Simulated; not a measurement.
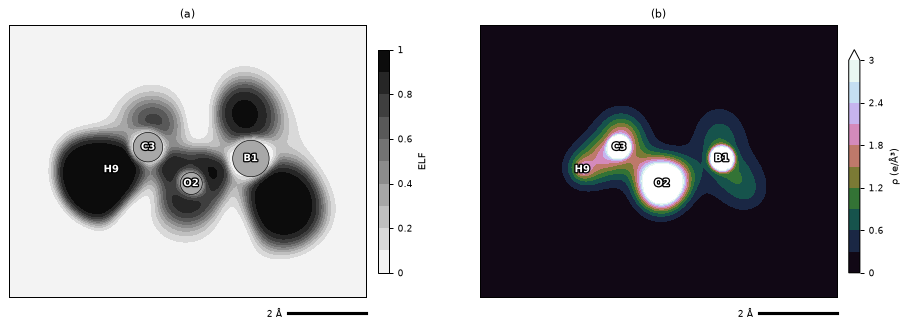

CH8AsBO. (a) ELF; (b) total electron density on the plane of atoms B1, O2 and C3. Grey discs cover the atomic cores in the ELF map.

Computed with RKS PBE/def2-SVP.

```tsv
atom	x (Å)	y (Å)	z (Å)
B	-0.2349	0.8360	0.9472
O	0.3235	-0.6816	0.5969
C	-0.4661	-1.4874	-0.3104
H	-1.4524	0.7212	0.9685
H	0.2851	1.0943	2.0232
H	1.2060	-0.5140	0.1985
As	0.4405	2.1580	-0.5211
H	-1.4257	-1.6785	0.1996
H	0.0650	-2.4410	-0.4926
H	-0.6464	-0.9429	-1.2596
H	1.8856	1.5926	-0.5814
H	0.0199	1.3433	-1.7688
```

What does the map show?

- The section cuts through B, O, C and H sites.
- C–O (1.45 Å): ρ at the midpoint is about 1.9 e/Å³, with its minimum of 1.5 e/Å³ about 0.5 Å from C; the ELF peaks at about 0.90 between the atoms (a polar covalent bond).
- B–O (1.65 Å): ρ at the midpoint is about 0.98 e/Å³; the ELF peaks at about 0.90 between the atoms: a shared but strongly polarised pair.
- C–H (1.11 Å): ρ is about 2 e/Å³ halfway; the ELF climbs to about 1 towards the hydrogen, as it does in any bond to H (a covalent bond by its length).

The PBE/def2-SVP relaxation behind this (12 atoms in its input) took 39 s of wall time on 2 threads of Arm Neoverse V1, with a peak memory of 0.16 GiB. Command: `dft run input.yaml --threads 2 --pin off --max-ram 3072MiB --backend cpu --events-out ev --progress --plain --runs-dir out`. The host was shared with other jobs. The program was a development build.
